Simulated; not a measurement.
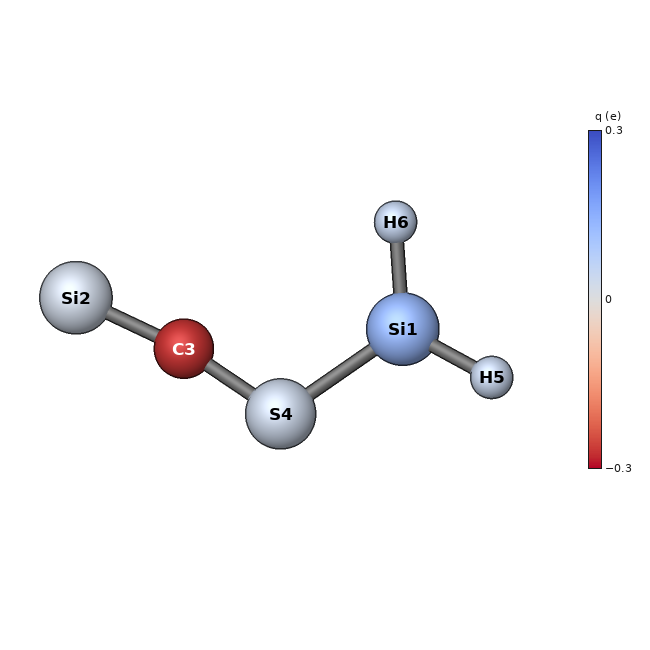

Atoms are coloured by their Mulliken charges. Computed geometry: PBE0-D4/def2-TZVP optimisation. No frequency run is at hand to confirm it as a minimum. Properties computed with RKS PBE0-D4/def2-TZVP.

Give the Mulliken charges atom by atom.

```csv
atom,value (e)
Si1,0.13
Si2,0.02
C3,−0.27
S4,0.03
H5,0.04
H6,0.05
```

Mulliken values depend strongly on the basis set and can even reverse the polarity of a bond.

The PBE0-D4/def2-TZVP run behind this (6 atoms in its input) took 68 s (wall time) on 2 threads of Arm Neoverse N1. The host was shared, and the program was a development build.
